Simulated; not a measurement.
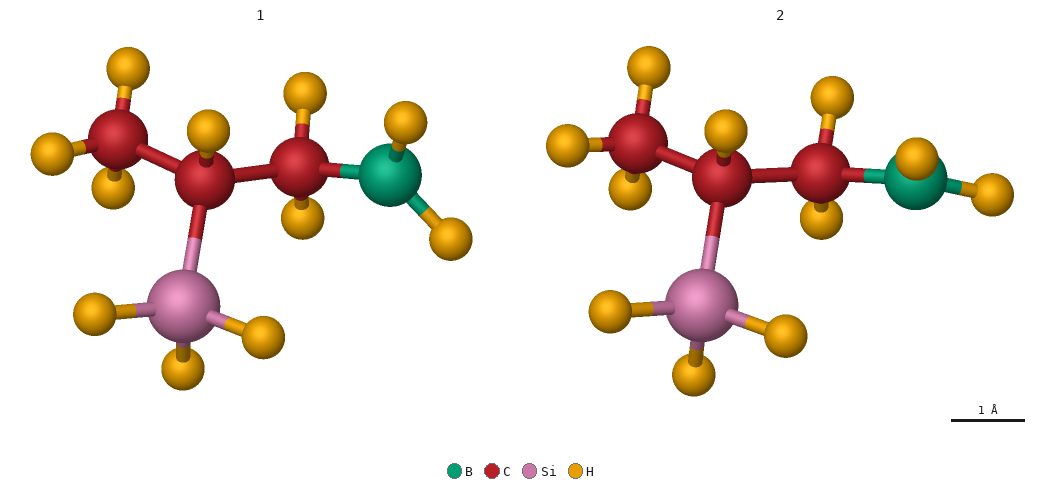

Two geometries of C₃H₁₁BSi (coarse preliminary run), drawn at one scale. One is the start of a relaxation, the other its converged end. A ball-and-stick model, seen at a tilt.

Level of theory: RKS PBE-D4/def2-SVP. Settings: force threshold 0.03 eV/Å; at most 200 steps.

Question: Which one is relaxed?

Answer: Structure 2 is the relaxed one. The start comes from a force field. After 10 accepted moves (12 points after the start) the energy has fallen by 51.8 kJ/mol. The largest force component goes from 4.8 to 0.018 eV/Å. The line search rejected the trial steps at points 6, 9 of the run, counted from 0. The largest move after the best rigid fit is that of an H atom, 0.78 Å. By element the largest moves are H 0.78 Å, C 0.10 Å, B 0.09 Å, Si 0.07 Å. Among the contacts that change: C–H 1.035 → 1.112 Å, H–Si 1.430 → 1.507 Å, C–C 1.585 → 1.536 Å, C–Si 1.860 → 1.909 Å. Bond angles that change, for instance: H–C–H 116.3° → 107.4°, B–C–H 104.7° → 96.4°, C–C–H 104.3° → 112.2°. Among other motions, groups turn about B–C by about 35°. The run took 20 s on 4 threads of Arm Neoverse V2 (shared host).
